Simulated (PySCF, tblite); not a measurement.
# CH₅B− (doublet): changes of charge

Aim: compute the changes of charge of CH₅B− (doublet) (`[BH2-]C`).

Programs: tblite 0.8.0 and PySCF 2.14.0, with routines of our own; each step states its level. All values are computed. Atoms count from 0.

## 1. The starting structure

7 atoms, charge -1, multiplicity 2; geometry from: start built from the parent or by distance geometry.

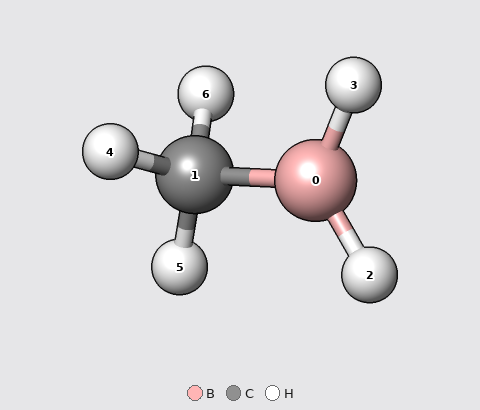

The starting geometry (boron pink, carbon grey, hydrogen white).

## 2. Optimising the geometry with GFN2-xTB

What the job is given:

```
{"job": {"kind": "relax", "xc": "GFN2-xTB", "basis": "xTB"}, "charge": -1, "multiplicity": 2}
B      0.884200     0.119000     0.017800
C     -0.670300    -0.121900    -0.027500
H      1.614100    -0.774600    -0.015100
H      1.264900     1.221800    -0.014700
H     -1.086200     0.224700     0.979800
H     -0.897300    -1.196900    -0.191700
H     -1.102900     0.537800    -0.802700
```

Launch:

```
$ OMP_NUM_THREADS=1 python redox_run.py task.json out
```

This one command runs all jobs of the session in turn.

The program printed:

```text
step      E/eV     max force
  0    -162.47200    1.526
  1    -162.56123    1.043
  2    -162.70409    0.742
  3    -162.72867    0.470
  4    -162.74151    0.348
  5    -162.74665    0.303
  6    -162.75323    0.243
  7    -162.75781    0.284
  8    -162.76274    0.254
  9    -162.76549    0.196
 10    -162.76739    0.218
 11    -162.77077    0.343
 12    -162.77809    0.628
 13    -162.78609    0.706
 14    -162.80396    0.532
 15    -162.82378    0.319
 16    -162.83526    0.342
 17    -162.84046    0.279
 18    -162.84436    0.212
 19    -162.84782    0.176
 20    -162.85036    0.178
 21    -162.85287    0.146
 22    -162.85508    0.119
 23    -162.85604    0.061
 24    -162.85636    0.053
 25    -162.85655    0.047
 26    -162.85684    0.055
 27    -162.85720    0.059
 28    -162.85754    0.063
 29    -162.85782    0.066
 30    -162.85814    0.057
 31    -162.85855    0.077
 32    -162.85899    0.064
 33    -162.85936    0.074
 34    -162.85973    0.080
 35    -162.86038    0.104
 36    -162.86197    0.204
 37    -162.86565    0.329
 38    -162.86971    0.381
 39    -162.87655    0.318
 40    -162.87653    0.283
 41    -162.88079    0.099
 42    -162.88172    0.082
 43    -162.88297    0.068
 44    -162.88355    0.073
 45    -162.88411    0.060
 46    -162.88440    0.039
 47    -162.88454    0.023
 48    -162.88458    0.012
 49    -162.88459    0.006
```

Hardware: 1 thread of Arm Neoverse V1, shared host.

Step by step: (not every step is listed)

```csv
step,energy from step 0 (eV),largest force (eV/Å)
0,0.0000,1.5264
1,-0.0892,1.0431
2,-0.2321,0.7423
3,-0.2567,0.4696
4,-0.2695,0.3483
5,-0.2746,0.3030
6,-0.2812,0.2426
7,-0.2858,0.2838
8,-0.2907,0.2543
11,-0.2988,0.3429
14,-0.3320,0.5319
17,-0.3685,0.2786
20,-0.3784,0.1777
23,-0.3840,0.0612
26,-0.3848,0.0552
29,-0.3858,0.0656
32,-0.3870,0.0643
35,-0.3884,0.1042
38,-0.3977,0.3814
41,-0.4088,0.0989
44,-0.4116,0.0729
45,-0.4121,0.0601
46,-0.4124,0.0391
47,-0.4125,0.0228
48,-0.4126,0.0123
49,-0.4126,0.0060
```

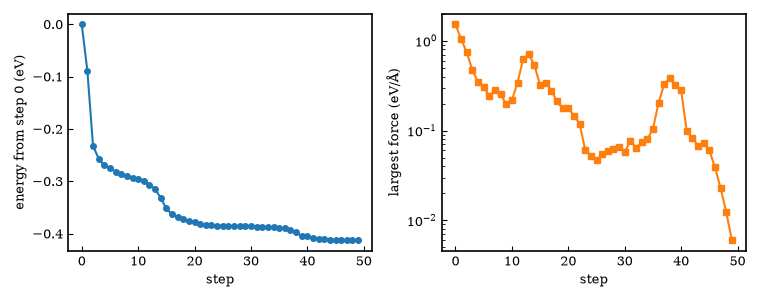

Energy and force, step by step.

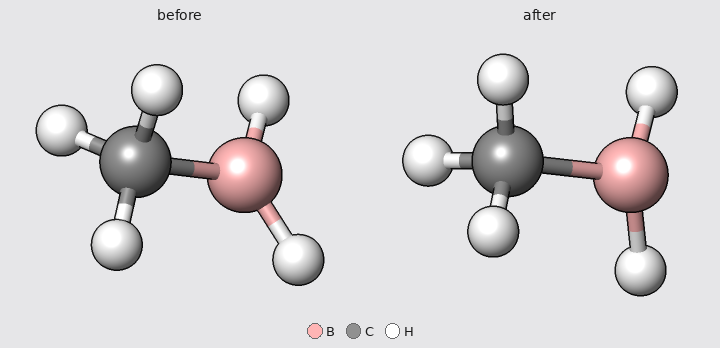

The geometry before (left) and after (right).

Close pairs (by a distance rule), those that changed most:

| bond | before (Å) | after (Å) | change (Å) |
| --- | --- | --- | --- |
| B0–H2 | 1.154 | 1.245 | +0.090 |
| B0–H3 | 1.167 | 1.245 | +0.078 |
| B0–C1 | 1.574 | 1.642 | +0.068 |
| C1–H4 | 1.144 | 1.102 | -0.042 |
| C1–H5 | 1.111 | 1.102 | -0.009 |
| C1–H6 | 1.106 | 1.115 | +0.009 |

The next job starts from the end point, and lists it.

## 3. Infrared spectrum with GFN2-xTB

What the job is given:

```
{"job": {"kind": "ir", "xc": "GFN2-xTB", "basis": "xTB"}, "charge": -1, "multiplicity": 2}
B      0.961380     0.044079     0.250602
C     -0.657216    -0.120642     0.030734
H      1.638464    -0.644235    -0.534891
H      1.337998     1.230603     0.273300
H     -1.246487     0.424397     0.785882
H     -0.989001    -1.169769     0.090891
H     -1.038472     0.245376    -0.950672
```

The program printed:

```text
mode    cm-1     km/mol
  1     187.5      0.51
  2     626.1     26.10
  3     676.2      4.53
  4     803.3      5.23
  5     908.8     54.72
  6     987.7     77.62
  7    1168.7    300.26
  8    1371.6     59.11
  9    1552.7     27.59
 10    1563.9     22.17
 11    1838.4    958.81
 12    1988.2    468.05
 13    2590.8    420.86
 14    2819.4    337.30
 15    2847.7    173.29
ZPE 131.176  H(298)-E 143.861  G(298)-E 68.160 kJ/mol  S 253.90 J/(mol K)
```

Which atoms move in the most intense modes:

```csv
cm⁻¹,km/mol,atoms
988,77.6,"H2 17 %, H3 17 %, C1 16 %, H5 16 %"
1169,300.3,"H3 43 %, H2 43 %, B0 12 %"
1372,59.1,"H4 28 %, H5 28 %, H6 27 %, C1 15 %"
1838,958.8,"H3 46 %, H2 44 %"
1988,468.1,"H2 49 %, H3 47 %"
2591,420.9,H6 91 %
2819,337.3,"H4 48 %, H5 43 %"
2848,173.3,"H5 50 %, H4 45 %"
```

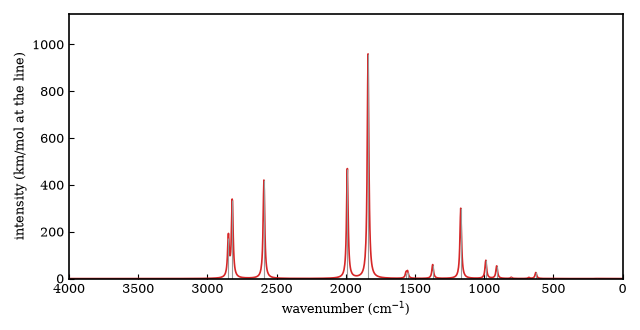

The infrared spectrum from these modes, unscaled. Lines are broadened to a width of 14 cm⁻¹ (Lorentzian).

## 4. Optimising the geometry at PBE0-D3(BJ)/ma-def2-SVP

Settings changed since step 3:

```diff
@@ -1,2 +1,2 @@
-{"job": {"kind": "ir", "xc": "GFN2-xTB", "basis": "xTB"}, "charge": -1, "multiplicity": 2}
+{"job": {"xc": "PBE0", "basis": "ma-def2-SVP", "d3": "d3bj", "grid": 1, "kind": "geom"}, "charge": -1, "multiplicity": 2}
 B      0.961380     0.044079     0.250602
```

The program printed:

```text
step   0  E = -65.78038495  max force = 0.019492
step   1  E = -65.77572195  max force = 0.042151
step   2  E = -65.78227575  max force = 0.013221
step   3  E = -65.78402527  max force = 0.003186
step   4  E = -65.78414362  max force = 0.000926
step   5  E = -65.78415004  max force = 0.000320
optimisation converged
```

It took 7.8 s on 1 thread of Arm Neoverse V1, shared host.

The steps of the relaxation: (the energy doesn't fall at every step)

```
step  energy from step 0 (eV)  largest force component (eV/Å)
   0                   0.0000                          1.0023
   1                   0.1269                          2.1675
   2                  -0.0515                          0.6799
   3                  -0.0991                          0.1638
   4                  -0.1023                          0.0476
   5                  -0.1025                          0.0165
```

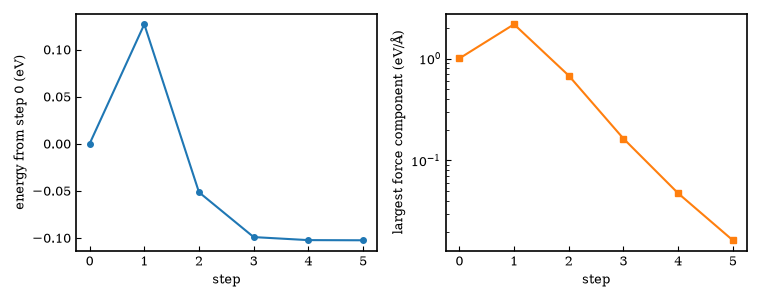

Energy and force, step by step.

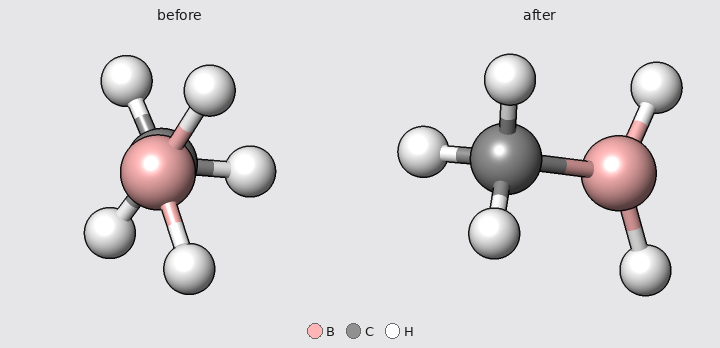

The geometry before (left) and after (right).

Distances of close pairs at the start and the end, largest changes first:

```csv
bond,before (Å),after (Å),change (Å)
B0–C1,1.642,1.615,-0.026
B0–H2,1.245,1.230,-0.014
B0–H3,1.245,1.231,-0.014
C1–H5,1.102,1.105,+0.003
C1–H4,1.102,1.105,+0.003
C1–H6,1.115,1.114,-0.001
```

The final coordinates are the input of the step that follows.

```
                         at the end point                   value
rotational constants (GHz, main isotopes)  92.623, 20.066, 18.459
                                     ⟨S²⟩                   0.753
```

## 5. Harmonic vibrations (CH5B− (doublet)): PBE0-D3(BJ)/ma-def2-SVP

What the job is given:

```
{"job": {"xc": "PBE0", "basis": "ma-def2-SVP", "d3": "d3bj", "grid": 2, "kind": "hessian"}, "charge": -1, "multiplicity": 2}
B     -0.439267     0.233152    -0.798725
C      0.405435    -0.122964     0.531298
H     -0.604730    -0.626555    -1.663350
H     -1.217392     1.186849    -0.782380
H      0.828782     0.773117     1.020658
H      1.250529    -0.806203     0.329123
H     -0.215204    -0.625927     1.307238
```

The program printed:

```text
coarse grid: 5272 points
cycle   1  E = -65.6840898812  dE = -1.423e-01  |g| = 3.201e-01  |ddm| = 1.680e+00
cycle   2  E = -65.5697689367  dE =  1.143e-01  |g| = 4.963e-01  |ddm| = 4.024e+01
cycle   3  E = -65.7718688549  dE = -2.021e-01  |g| = 3.189e-02  |ddm| = 3.811e+01
cycle   4  E = -65.7728951907  dE = -1.026e-03  |g| = 2.117e-02  |ddm| = 2.564e-01
cycle   5  E = -65.7732177677  dE = -3.226e-04  |g| = 3.614e-03  |ddm| = 3.952e-01
cycle   6  E = -65.7732651969  dE = -4.743e-05  |g| = 1.706e-03  |ddm| = 3.219e-01
cycle   7  E = -65.7732832268  dE = -1.803e-05  |g| = 5.480e-04  |ddm| = 2.322e-01
cycle   8  E = -65.7732903497  dE = -7.123e-06  |g| = 3.271e-04  |ddm| = 1.867e-01
final grid: 49280 points
cycle   9  E = -65.7841261568  dE = -1.264e-05  |g| = 3.366e-03  |ddm| = 6.608e-02
cycle  10  E = -65.7841224501  dE =  3.707e-06  |g| = 4.470e-03  |ddm| = 7.699e-02
cycle  11  E = -65.7841348940  dE = -1.244e-05  |g| = 1.741e-04  |ddm| = 7.113e-03
cycle  12  E = -65.7841353576  dE = -4.636e-07  |g| = 1.722e-04  |ddm| = 3.536e-02
cycle  13  E = -65.7841355248  dE = -1.672e-07  |g| = 6.777e-05  |ddm| = 1.822e-02
cycle  14  E = -65.7841356326  dE = -1.077e-07  |g| = 1.971e-05  |ddm| = 2.552e-02
cycle  15  E = -65.7841356414  dE = -8.894e-09  |g| = 5.696e-06  |ddm| = 7.437e-03
cycle  16  E = -65.7841356420  dE = -5.108e-10  |g| = 1.809e-06  |ddm| = 1.767e-03
cycle  17  E = -65.7841356420  dE = -1.930e-11  |g| = 7.265e-07  |ddm| = 1.688e-04
converged SCF energy = -65.7841356420

mode    cm-1
  1     155.4
  2     406.4
  3     625.1
  4     806.8
  5     886.1
  6     998.6
  7    1146.8
  8    1260.9
  9    1436.0
 10    1438.5
 11    2406.8
 12    2467.2
 13    2911.6
 14    3019.8
 15    3085.3
ZPE 137.879  H(298)-E 151.210  G(298)-E 74.372 kJ/mol  S 257.72 J/(mol K)
```

Run time: 35 s. Hardware: 1 thread of Arm Neoverse V1, shared host; peak memory 0.89 GiB.

Zero-point energy 137.88 kJ/mol (xTB gave 131.18).

## 6. Single point (CH5B− (doublet)): B3LYP-D3(BJ)/ma-def2-TZVP

Geometry: PBE0-D3(BJ)/ma-def2-SVP.

Settings changed since step 5:

```diff
@@ -1,2 +1,2 @@
-{"job": {"xc": "PBE0", "basis": "ma-def2-SVP", "d3": "d3bj", "grid": 2, "kind": "hessian"}, "charge": -1, "multiplicity": 2}
+{"job": {"kind": "sp", "xc": "B3LYP", "basis": "ma-def2-TZVP", "d3": "d3bj", "grid": 2}, "charge": -1, "multiplicity": 2}
 B     -0.439267     0.233152    -0.798725
```

The program printed:

```text
coarse grid: 5272 points
cycle   1  E = -65.8575078110  dE = -1.267e-01  |g| = 3.705e-01  |ddm| = 1.206e+00
cycle   2  E = -65.6331798859  dE =  2.243e-01  |g| = 6.481e-01  |ddm| = 6.765e+01
cycle   3  E = -65.9644441500  dE = -3.313e-01  |g| = 5.138e-02  |ddm| = 6.682e+01
cycle   4  E = -65.9671689978  dE = -2.725e-03  |g| = 4.940e-02  |ddm| = 2.217e+00
cycle   5  E = -65.9686803154  dE = -1.511e-03  |g| = 1.539e-02  |ddm| = 4.858e-01
cycle   6  E = -65.9688497149  dE = -1.694e-04  |g| = 9.812e-03  |ddm| = 1.950e-01
cycle   7  E = -65.9689228756  dE = -7.316e-05  |g| = 4.753e-03  |ddm| = 8.076e-02
cycle   8  E = -65.9689488754  dE = -2.600e-05  |g| = 1.208e-03  |ddm| = 1.757e-01
cycle   9  E = -65.9689526938  dE = -3.818e-06  |g| = 4.963e-04  |ddm| = 1.198e-01
final grid: 49280 points
cycle  10  E = -65.9672137928  dE = -2.144e-04  |g| = 9.161e-03  |ddm| = 3.086e+00
cycle  11  E = -65.9671684881  dE =  4.530e-05  |g| = 1.326e-02  |ddm| = 6.707e-01
cycle  12  E = -65.9673289030  dE = -1.604e-04  |g| = 3.091e-03  |ddm| = 1.074e+00
cycle  13  E = -65.9673642568  dE = -3.535e-05  |g| = 1.531e-03  |ddm| = 1.368e+00
cycle  14  E = -65.9673771325  dE = -1.288e-05  |g| = 1.058e-03  |ddm| = 7.309e-01
cycle  15  E = -65.9673908968  dE = -1.376e-05  |g| = 4.437e-04  |ddm| = 9.514e-01
cycle  16  E = -65.9673991053  dE = -8.209e-06  |g| = 2.423e-04  |ddm| = 1.101e+00
cycle  17  E = -65.9673999001  dE = -7.948e-07  |g| = 3.955e-05  |ddm| = 4.929e-01
cycle  18  E = -65.9673999091  dE = -9.045e-09  |g| = 2.706e-05  |ddm| = 5.515e-02
converged SCF energy = -65.9673999091
```

Run time: 3.3 s. Hardware: 1 thread of Arm Neoverse V1, shared host.

## 7. Single point (CH₅B): B3LYP-D3(BJ)/ma-def2-TZVP

Geometry: PBE0-D3(BJ)/ma-def2-SVP, that of another charge or spin state.

Settings changed since step 6:

```diff
@@ -1,2 +1,2 @@
-{"job": {"kind": "sp", "xc": "B3LYP", "basis": "ma-def2-TZVP", "d3": "d3bj", "grid": 2}, "charge": -1, "multiplicity": 2}
+{"job": {"kind": "sp", "xc": "B3LYP", "basis": "ma-def2-TZVP", "d3": "d3bj", "grid": 2}, "charge": 0, "multiplicity": 1}
 B     -0.439267     0.233152    -0.798725
```

The program printed:

```text
coarse grid: 5272 points
cycle   1  E = -65.9466270541  dE = -2.158e-01  |g| = 3.263e-01  |ddm| = 1.573e+00
cycle   2  E = -65.9354948978  dE =  1.113e-02  |g| = 3.859e-01  |ddm| = 4.483e-01
cycle   3  E = -65.9748525205  dE = -3.936e-02  |g| = 1.668e-02  |ddm| = 2.361e-01
cycle   4  E = -65.9749361372  dE = -8.362e-05  |g| = 4.903e-03  |ddm| = 1.626e-02
cycle   5  E = -65.9749443509  dE = -8.214e-06  |g| = 1.577e-03  |ddm| = 5.316e-03
final grid: 49280 points
cycle   6  E = -65.9718530711  dE = -1.704e-05  |g| = 4.071e-03  |ddm| = 3.166e-02
cycle   7  E = -65.9718509316  dE =  2.139e-06  |g| = 5.018e-03  |ddm| = 5.004e-03
cycle   8  E = -65.9718572200  dE = -6.288e-06  |g| = 1.834e-04  |ddm| = 2.774e-03
cycle   9  E = -65.9718572285  dE = -8.425e-09  |g| = 8.787e-05  |ddm| = 2.140e-04
converged SCF energy = -65.9718572285
```

It took 1 s on 1 thread of Arm Neoverse V1, shared host.

## 8. Relaxing the molecule with GFN2-xTB

This step treats CH5B, `BC`.

What the job is given:

```
{"job": {"kind": "relax", "xc": "GFN2-xTB", "basis": "xTB"}, "charge": 0, "multiplicity": 1}
B     -0.423000     0.227000    -0.804000
C      0.394700    -0.114300     0.508300
H     -0.587300    -0.634200    -1.660200
H     -1.219900     1.201500    -0.803000
H      0.825600     0.769300     1.032000
H      1.239500    -0.807900     0.320300
H     -0.214800    -0.620100     1.296200
```

The program printed:

```text
step      E/eV     max force
  0    -160.39362    1.634
  1    -160.49463    1.131
  2    -160.57945    1.057
  3    -160.59776    0.637
  4    -160.60840    0.237
  5    -160.61006    0.171
  6    -160.61265    0.089
  7    -160.61294    0.078
  8    -160.61376    0.056
  9    -160.61400    0.043
 10    -160.61414    0.022
 11    -160.61417    0.019
 12    -160.61420    0.022
 13    -160.61424    0.021
 14    -160.61427    0.017
 15    -160.61429    0.012
 16    -160.61430    0.013
 17    -160.61431    0.012
 18    -160.61432    0.008
```

Hardware: 1 thread of Arm Neoverse V1, shared host.

Step by step:

```csv
step,energy from step 0 (eV),largest force (eV/Å)
0,0.0000,1.6343
1,-0.1010,1.1308
2,-0.1858,1.0574
3,-0.2041,0.6373
4,-0.2148,0.2372
5,-0.2164,0.1708
6,-0.2190,0.0890
7,-0.2193,0.0778
8,-0.2201,0.0564
9,-0.2204,0.0427
10,-0.2205,0.0225
11,-0.2206,0.0194
12,-0.2206,0.0218
13,-0.2206,0.0214
14,-0.2207,0.0170
15,-0.2207,0.0117
16,-0.2207,0.0128
17,-0.2207,0.0121
18,-0.2207,0.0083
```

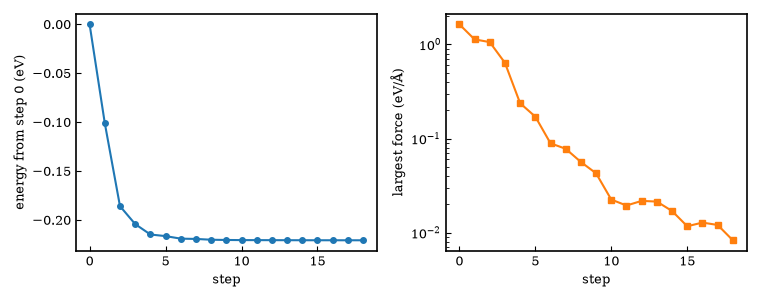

Energy and force, step by step.

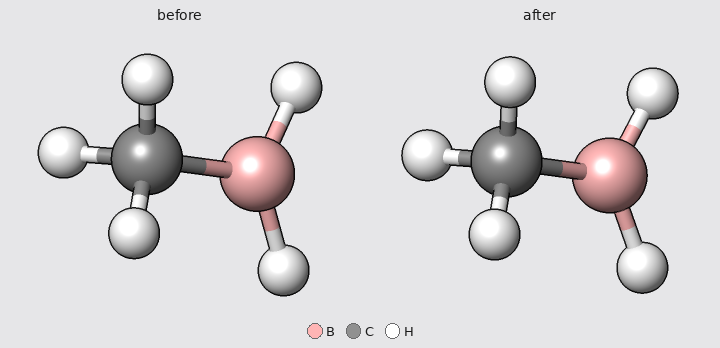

The geometry before (left) and after (right).

Distances of close pairs at the start and the end, largest changes first:

| bond | before (Å) | after (Å) | change (Å) |
| --- | --- | --- | --- |
| B0–H3 | 1.259 | 1.170 | -0.089 |
| B0–H2 | 1.225 | 1.170 | -0.056 |
| C1–H4 | 1.114 | 1.088 | -0.026 |
| C1–H6 | 1.117 | 1.093 | -0.024 |
| C1–H5 | 1.109 | 1.088 | -0.022 |
| B0–C1 | 1.583 | 1.565 | -0.019 |

The end geometry stands in the next job.

## 9. Infrared spectrum with GFN2-xTB

What the job is given:

```
{"job": {"kind": "ir", "xc": "GFN2-xTB", "basis": "xTB"}, "charge": 0, "multiplicity": 1}
B     -0.491970     0.183150    -0.744698
C      0.404595    -0.114567     0.502626
H     -0.558485    -0.584606    -1.624812
H     -1.134798     1.159864    -0.785184
H      0.796266     0.777214     0.987361
H      1.230414    -0.795506     0.310188
H     -0.231201    -0.604270     1.244227
```

The program printed:

```text
mode    cm-1     km/mol
  1      86.2      4.15
  2     608.6      0.03
  3     702.6      0.09
  4     881.8    251.25
  5     984.5     18.91
  6    1032.0     37.12
  7    1206.3     79.43
  8    1376.3     36.78
  9    1472.2      5.31
 10    1494.8      0.88
 11    2636.8     97.71
 12    2666.5    154.60
 13    2973.9     18.60
 14    3029.2     32.58
 15    3034.1     34.15
ZPE 144.664  H(298)-E 157.712  G(298)-E 82.906 kJ/mol  S 250.90 J/(mol K)
```

The strongest bands and the atoms that carry them (share of the mass-weighted mode):

```csv
cm⁻¹,km/mol,atoms
882,251.2,"B0 28 %, H2 25 %, H3 24 %, H6 11 %"
1032,37.1,"H5 22 %, C1 19 %, H4 18 %, B0 15 %"
1206,79.4,"H3 37 %, H2 37 %, B0 23 %"
1376,36.8,"H6 31 %, H4 26 %, H5 24 %, C1 18 %"
2637,97.7,"H3 50 %, H2 46 %"
2666,154.6,"H2 46 %, H3 42 %, B0 11 %"
3029,32.6,H4 92 %
3034,34.1,H5 93 %
```

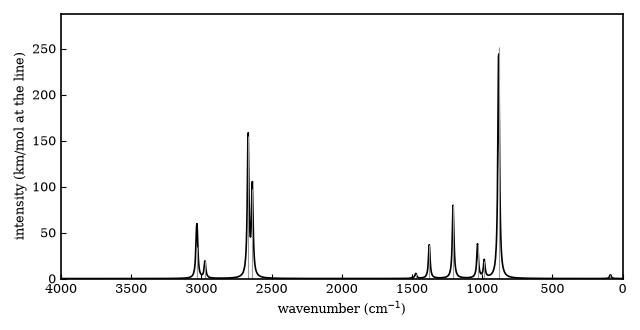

The infrared spectrum from these modes, unscaled. Lines are broadened to a width of 14 cm⁻¹ (Lorentzian).

(Part 1 of 4 ends here.)
